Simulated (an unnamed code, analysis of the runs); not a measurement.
# linear Ge chain: one bond drawn out, part 4 of 4

Aim: how does the conductance of a linear Ge chain fall as one bond is opened?

unnamed code; DFT PBE, plane waves, PAW; relaxation of a chain's period (the session's first sound run).

So far, conductance of the junction (G₀): step 4 (transmission between the leads, stretch of the bond -0.2 Å) 2.93; step 7 (stretch of the bond 0.7 Å) 2.07; step 8 (stretch of the bond 1.2 Å) 0.983; step 9 (stretch of the bond 1.8 Å) 0.286; step 11 (stretch of the bond 2.5 Å) 0.0590.

**12. Transmission, stretch of the bond 3.3 Å**

Level of this step: DFT PBE, plane waves, PAW; transmission of a junction in a chain (unnamed code).

The bond is now opened by 3.3 Å, the other bonds kept.

The cell differs from the one that the last finished run ended in (c 33.126 → 33.926 Å).

Input file input.yaml:

```yaml
crystal:
  lattice:
    - [7.5, 0.0, 0.0]
    - [0.0, 7.5, 0.0]
    - [0.0, 0.0, 33.9259060491]
  atoms:
    - { symbol: Ge, position: [0.5, 0.5, 0.0] }
    - { symbol: Ge, position: [0.5, 0.5, 0.069440708] }
    - { symbol: Ge, position: [0.5, 0.5, 0.138881415] }
    - { symbol: Ge, position: [0.5, 0.5, 0.208322123] }
    - { symbol: Ge, position: [0.5, 0.5, 0.277762831] }
    - { symbol: Ge, position: [0.5, 0.5, 0.347203539] }
    - { symbol: Ge, position: [0.5, 0.5, 0.513915046] }
    - { symbol: Ge, position: [0.5, 0.5, 0.583355754] }
    - { symbol: Ge, position: [0.5, 0.5, 0.652796461] }
    - { symbol: Ge, position: [0.5, 0.5, 0.722237169] }
    - { symbol: Ge, position: [0.5, 0.5, 0.791677877] }
    - { symbol: Ge, position: [0.5, 0.5, 0.861118585] }
    - { symbol: Ge, position: [0.5, 0.5, 0.930559292] }
kpoints:
  mp_grid: { grid: [1, 1, 4] }
scf:
  occupations: { method: fermi_dirac, width: 0.05 }
hamiltonian:
  xc: pbe
output:
  transmission:
    e_range: [-2, 2]
    de: 0.035
    kmesh: [1, 1]
    reduced_basis: true
    leads: [[12, 0]]
  dos: { projected: true, e_range: [-4, 3] }
  write_potential: true
  write_density: true
  volumetric_format: npy
```

Launch:

```console
$ dft run input.yaml --threads 4 --pin off --max-ram 8192MiB --backend cpu --events-out ev --progress --plain --runs-dir out
```

Numbers of over 12 decimals in the logs are rounded to 6 here.

Output:

```text
[...]
Crystal: 13 atoms, lattice volume = 1908.332 Å³
Basis set: ecut = 420 eV, 37329 PW (Γ)
Bands: 110, of which v1, the nominal top of the filled ones, is band 91 counted from 1 (90 counted from 0)
Symmetry: 16 space group operations
[...]
k-points: 3 of 4
[...]
points     : 1, standing for a mesh of 1 x 1
[...]
filled         : 62.0 meV under the level at which it is neutral
    channels       : 3.000000e0 a spin
[...]
junction   : crystal 0 to crystal 0, -1.88 to 29.69 Å
    transmission   : 9.601171e-3 a spin
[...]
conductance    : 1.3196e12 S/m² at 300 K (1.3197e12 on every other energy)
[...]
resistance     : 7.5536e-1 Ω µm² beyond half of each lead's own
[key lines of the parts left out:]
SCF converged after 9 iterations
Free energy (F): -55814.017586 eV
Fermi energy:    -2.742726 eV
```

Elapsed: 24 s, on 4 threads of Intel Xeon Platinum 8488C (Sapphire Rapids), shared host; peak memory 3.3 GiB.

The conductance is 0.00958 G₀, with 3 channels a spin open in the lead. The conductance is 0.16 times that of the last run that gave one. The lead's Hamiltonian steps by 116.7 meV, which the program calls too much for a lead. The largest term of the program's error estimate is 14 %.

**13. Transmission between the leads, stretch of the bond 4.2 Å**

The bond is now opened by 4.2 Å, the other bonds kept.

The cell differs from the one that the last finished run ended in (c 33.926 → 34.826 Å).

input.yaml, the sections that differ from step 12:

```yaml
crystal:
  lattice:
    - [7.5, 0.0, 0.0]
    - [0.0, 7.5, 0.0]
    - [0.0, 0.0, 34.8259060491]
  atoms:
    - { symbol: Ge, position: [0.5, 0.5, 0.0] }
    - { symbol: Ge, position: [0.5, 0.5, 0.067646163] }
    - { symbol: Ge, position: [0.5, 0.5, 0.135292327] }
    - { symbol: Ge, position: [0.5, 0.5, 0.20293849] }
    - { symbol: Ge, position: [0.5, 0.5, 0.270584653] }
    - { symbol: Ge, position: [0.5, 0.5, 0.338230816] }
    - { symbol: Ge, position: [0.5, 0.5, 0.526476857] }
    - { symbol: Ge, position: [0.5, 0.5, 0.59412302] }
    - { symbol: Ge, position: [0.5, 0.5, 0.661769184] }
    - { symbol: Ge, position: [0.5, 0.5, 0.729415347] }
    - { symbol: Ge, position: [0.5, 0.5, 0.79706151] }
    - { symbol: Ge, position: [0.5, 0.5, 0.864707673] }
    - { symbol: Ge, position: [0.5, 0.5, 0.932353837] }
# kpoints, scf, hamiltonian, output: as in step 12
```

Output:

```text
[...]
Crystal: 13 atoms, lattice volume = 1958.957 Å³
Basis set: ecut = 420 eV, 38389 PW (Γ)
Bands: 110, of which v1, the nominal top of the filled ones, is band 91 counted from 1 (90 counted from 0)
Symmetry: 16 space group operations
[...]
k-points: 3 of 4
[...]
basis      : 497 plane waves across, 43 finite elements along
  points     : 1, standing for a mesh of 1 x 1
[...]
filled         : 62.2 meV under the level at which it is neutral
    channels       : 3.000000e0 a spin
[...]
junction   : crystal 0 to crystal 0, -1.88 to 30.59 Å
    transmission   : 1.253766e-3 a spin
[...]
conductance    : 1.7298e11 S/m² at 300 K (1.7304e11 on every other energy)
[...]
resistance     : 5.7787e0 Ω µm² beyond half of each lead's own
[key lines of the parts left out:]
SCF converged after 9 iterations
Free energy (F): -55814.013279 eV
Fermi energy:    -2.783570 eV
```

Wall time 23 s (4 threads); peak memory 3.3 GiB.

Table of transmission, one spin by energy, zero at the Fermi level:

| energy (eV) | transmission, one spin |
| --- | --- |
| -2.000 | 1.4e-4 |
| -1.790 | 1.7e-4 |
| -1.615 | 2.0e-4 |
| -1.405 | 2.4e-4 |
| -1.195 | 2.9e-4 |
| -0.985 | 3.6e-4 |
| -0.810 | 4.5e-4 |
| -0.600 | 5.7e-4 |
| -0.390 | 7.3e-4 |
| -0.215 | 9.5e-4 |
| -0.005 | 0.00125 |
| 0.205 | 0.00146 |
| 0.415 | 0.00173 |
| 0.590 | 0.00204 |
| 0.800 | 0.00254 |
| 1.010 | 0.00318 |
| 1.185 | 0.00385 |
| 1.395 | 0.00492 |
| 1.605 | 0.00640 |
| 1.815 | 0.00854 |

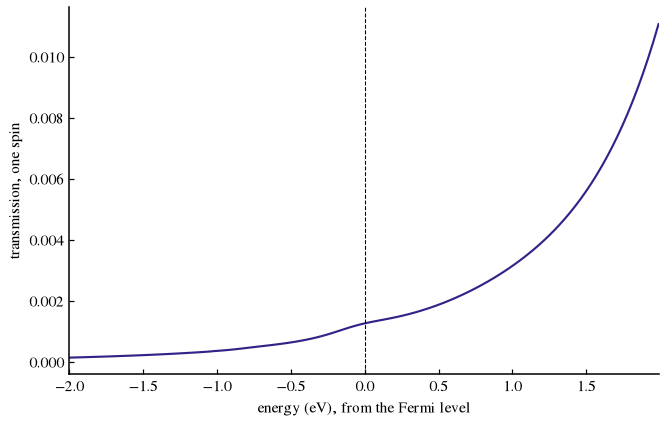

Transmission, one spin against energy.

The conductance is 0.00126 G₀, with 3 channels a spin open in the lead. The conductance is 0.13 times that of the last run that gave one. The lead's Hamiltonian steps by 116.8 meV, which the program calls too much for a lead. The largest term of the program's error estimate is 21 %.

**14. Side by side**

Times are for 4 threads of Intel Xeon Platinum 8488C (Sapphire Rapids), shared host. The runs compared:

| no. | stretch of the bond (Å) | conductance at 300 K (G₀) | time | memory (GiB) |
| --- | --- | --- | --- | --- |
| 1 | -0.2 | 2.927 | 23 s | 3.0 |
| 2 | 0.3 | 2.816 | 24 s | 3.0 |
| 3 | 0.7 | 2.074 | 23 s | 3.0 |
| 4 | 1.2 | 0.9827 | 24 s | 3.1 |
| 5 | 1.8 | 0.2859 | 25 s | 3.1 |
| 6 | 2.5 | 0.05903 | 25 s | 3.2 |
| 7 | 3.3 | 0.009580 | 24 s | 3.3 |
| 8 | 4.2 | 0.001256 | 23 s | 3.3 |

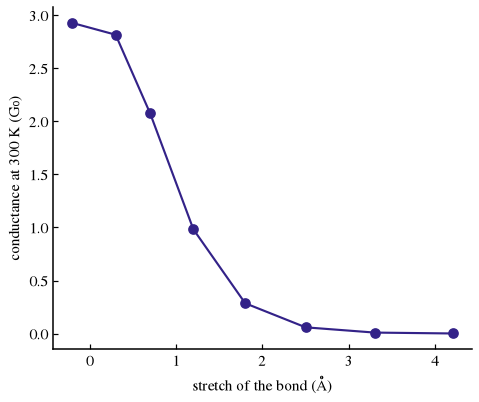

The series as plots.

The runs together. The transmission by energy, zero at the Fermi level:

| energy (eV) | -0.2 | 0.3 | 1.2 | 1.8 | 3.3 | 4.2 |
| --- | --- | --- | --- | --- | --- | --- |
| -2.0000 | 0.966 | 0.917 | 0.263 | 0.0673 | 0.00145 | 1.4e-4 |
| -1.7550 | 0.968 | 0.921 | 0.278 | 0.0740 | 0.00173 | 1.7e-4 |
| -1.5100 | 0.970 | 0.924 | 0.291 | 0.0808 | 0.00207 | 2.2e-4 |
| -1.2650 | 0.971 | 0.927 | 0.305 | 0.0882 | 0.00248 | 2.7e-4 |
| -0.9850 | 2.26 | 1.74 | 0.347 | 0.102 | 0.00312 | 3.6e-4 |
| -0.7400 | 2.74 | 2.42 | 0.471 | 0.132 | 0.00408 | 4.9e-4 |
| -0.4950 | 2.84 | 2.58 | 0.538 | 0.152 | 0.00508 | 6.4e-4 |
| -0.2500 | 2.91 | 2.77 | 0.779 | 0.216 | 0.00704 | 9.0e-4 |
| -0.0750 | 2.93 | 2.82 | 0.977 | 0.280 | 0.00908 | 0.00117 |
| -0.0400 | 2.93 | 2.82 | 0.990 | 0.286 | 0.00937 | 0.00121 |
| -0.0050 | 2.93 | 2.82 | 0.991 | 0.288 | 0.00960 | 0.00125 |
| 0.2400 | 2.91 | 2.77 | 0.857 | 0.259 | 0.0104 | 0.00149 |
| 0.4850 | 2.88 | 2.71 | 0.772 | 0.247 | 0.0117 | 0.00184 |
| 0.7650 | 2.87 | 2.69 | 0.771 | 0.259 | 0.0143 | 0.00245 |
| 1.0100 | 2.87 | 2.68 | 0.780 | 0.273 | 0.0172 | 0.00318 |
| 1.2550 | 2.86 | 2.66 | 0.776 | 0.285 | 0.0207 | 0.00417 |
| 1.5000 | 2.85 | 2.65 | 0.782 | 0.300 | 0.0254 | 0.00560 |
| 1.7450 | 2.85 | 2.66 | 0.818 | 0.328 | 0.0321 | 0.00774 |

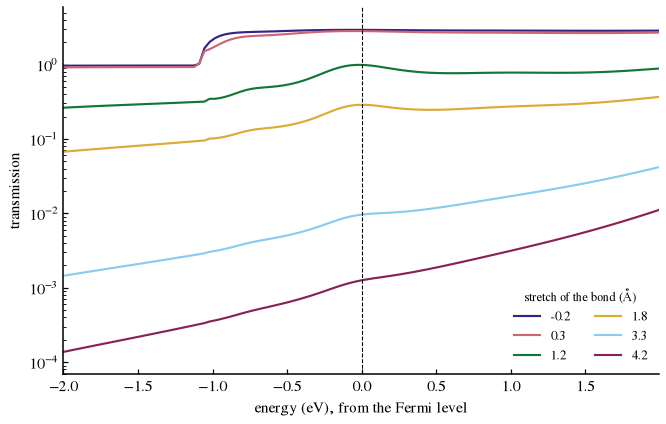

Transmission against energy.

**15. Fit**

This step: exponential fit of the tunnelling conductance (analysis of the runs above).

A straight line through the logarithm tests for exponential decay.

Conductance of the junction against stretch of one bond:

| stretch of one bond (Å) | conductance of the junction (G₀) |
| --- | --- |
| 1.800 | 0.286 |
| 2.500 | 0.0590 |
| 3.300 | 0.00958 |
| 4.200 | 0.00126 |

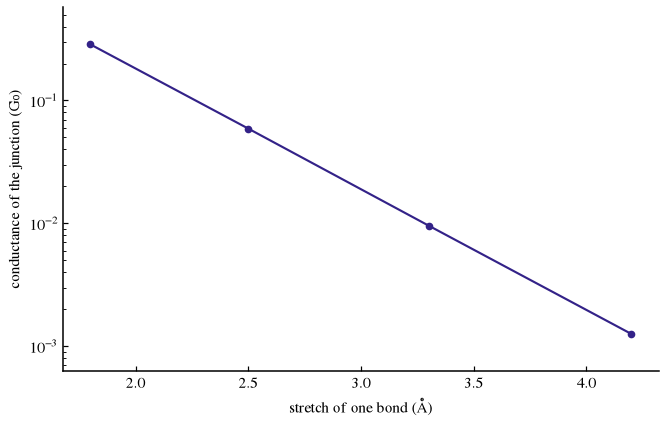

Conductance of the junction against stretch of one bond.

Least-squares line through the logarithm of the conductance of the junction (ln values against stretch of one bond). The fit:

| slope | intercept | r.m.s. residual | points |
| --- | --- | --- | --- |
| -2.263 | 2.823 | 0.003124 | 4 |

By hand, from the two widest gaps: β = ln(0.00958 / 0.00126) / 0.9 Å = 2.26 per Å. With G ∝ exp(−2κd), κ = 1.129 Å⁻¹, and a flat barrier of ħ²κ²/2m = 3.81 eV·Å² × κ² = 4.85 eV would give it.

**16. The same system on other settings**

This step: DFT PBE, plane waves, PAW; transmission of a junction in a chain; changed: hamiltonian.pseudopotentials = {"kind": "paw", "source": "jth"}, crystal.symmetry = {"detect": false} (unnamed code).

The atoms of the transmission run (1.2 Å) are kept and the input is varied, to see whether the result depends on it.

input.yaml, the sections that differ from step 13:

```yaml
crystal:
  lattice:
    - [7.5, 0.0, 0.0]
    - [0.0, 7.5, 0.0]
    - [0.0, 0.0, 31.8259060491]
  atoms:
    - { symbol: Ge, position: [0.5, 0.5, 0.0] }
    - { symbol: Ge, position: [0.5, 0.5, 0.074022682] }
    - { symbol: Ge, position: [0.5, 0.5, 0.148045364] }
    - { symbol: Ge, position: [0.5, 0.5, 0.222068046] }
    - { symbol: Ge, position: [0.5, 0.5, 0.296090729] }
    - { symbol: Ge, position: [0.5, 0.5, 0.370113411] }
    - { symbol: Ge, position: [0.5, 0.5, 0.481841225] }
    - { symbol: Ge, position: [0.5, 0.5, 0.555863907] }
    - { symbol: Ge, position: [0.5, 0.5, 0.629886589] }
    - { symbol: Ge, position: [0.5, 0.5, 0.703909271] }
    - { symbol: Ge, position: [0.5, 0.5, 0.777931954] }
    - { symbol: Ge, position: [0.5, 0.5, 0.851954636] }
    - { symbol: Ge, position: [0.5, 0.5, 0.925977318] }
  symmetry: { detect: false }
hamiltonian:
  xc: pbe
  pseudopotentials: { kind: paw, source: jth }
# kpoints, scf, output: as in step 13
```

Output:

```text
Warning: <dir> the checks of this Ge dataset prove no rule for summing its radial tables, as where they were carried onto another mesh than they were made on, and Gregory's rule is taken, under which a leading mesh point left out moves its sums only by what lay on the interval it spanned. That does not make them correct, and they differ from Quantum ESPRESSO's on this file; a re-export a fraction of a mesh step off can move them. hamiltonian.pseudopotentials.radial_quadrature: simpson_from_first_knot sums it by `pw.x`'s rule; on a PAW file no value gives `pw.x`'s numbers. What more to know: hamiltonian.pseudopotentials.radial_quadrature, in the input reference
Engine: dft, x86_64-unknown-linux-gnu
Pseudopotentials: kind: paw
Pseudopotential: Ge, paw, valence charge 14, recommended cutoff 1080 eV (normal), Ge.paw
Functional definition: PBE
  parameter kappa = 0.804
  parameter beta = 0.066725
  exchange = pbe_x(kappa = kappa, mu = beta*pi^2/3)
  correlation = pbe_c(beta = beta)
Error: memory limit exceeded: the `transmission` phase of `transmission` needs 8.01 GiB against the run's memory maximum of 8.00 GiB; largest carriers: transmission 6.55 GiB, source scf state 0.73 GiB, source scf tables 0.37 GiB, unmodelled-tail allowance 0.36 GiB; the layers of output.transmission grow with the square of the cell's cross-section: a lower cutoff or a narrower output.transmission.e_range takes less, and so, most of all in a narrow cell, does a wider de; where no e_range is typed, a fill by count is planned with a gap of 40 thermal energies
with nothing else changed it takes a maximum of at least 8.01 GiB, with nothing to spare, and 8.81 GiB leaves up to a tenth: --max-ram 8.81GiB where that set the maximum, else more of the term that did, and with no share typed, where 8.81 GiB is over 0.88 of the host's memory or its container's limit, a share of 0.88 or more that holds the maximum too (--max-ram-frac F), where one does; The budget is ten elevenths of [...]
`transmission` follows the SCF: where the deck gives it k-points, a mesh or a band count of its own, those are what to reduce (not on a resume, whose deck is fixed)
```

The job ended after 1.4 s (4 threads; peak memory 0.52 GiB).

The program refused the input before any cycle.

The program's message: “Error: memory limit exceeded: the `transmission` phase of `transmission` needs 8.01 GiB against the run's memory maximum of 8.00 GiB; largest carriers: transmission 6.55 GiB, source scf state 0.73 GiB …”

**17. Results**

- conductance, bond stretched by -0.2 Å: 2.93 G₀
- conductance, bond stretched by 0.3 Å: 2.82 G₀
- conductance, bond stretched by 0.7 Å: 2.07 G₀
- conductance, bond stretched by 1.2 Å: 0.983 G₀
- conductance, bond stretched by 1.8 Å: 0.286 G₀
- conductance, bond stretched by 2.5 Å: 0.0590 G₀
- conductance, bond stretched by 3.3 Å: 0.00958 G₀
- conductance, bond stretched by 4.2 Å: 0.00126 G₀
- mean slope of −ln G over the 4 widest gaps: 2.26 per Å, one decade in 1.02 Å

What this shows: The conductance falls from 2.93 G₀ to 0.00126 G₀ as the bond goes from -0.2 to 4.2 Å of stretch. If the last points tunnel through a flat barrier, the slope of 2.26 per Å, fitted over the 4 widest gaps, answers to an apparent barrier of 4.9 eV; this is no work function, since the chain's confinement and orbital character enter. The other bonds were kept at the relaxed length, so the jump to contact of a real chain is absent. Transport is coherent and elastic here: the atoms are frozen, so scattering by vibrations plays no part. In 7 runs the program finds the step of the lead's Hamiltonian too large, so longer leads may change the transmission. One term of the program's error estimate for a conductance, of a junction or of the perfect wire, reaches 21 % in this session. The lead's cell of one atom keeps the chain straight and evenly spaced; a zigzag or dimerised form may lie lower.

[Logs are printed without paths, hosts, clocks, repeated set-up lines and the standing remarks that a program may print on its own settings, such as how far it seeks lower states.]

[Hosts, paths, dates, database ids (printed as entryN), source tags and the programs' standing remarks are cut or masked in the printed files.]
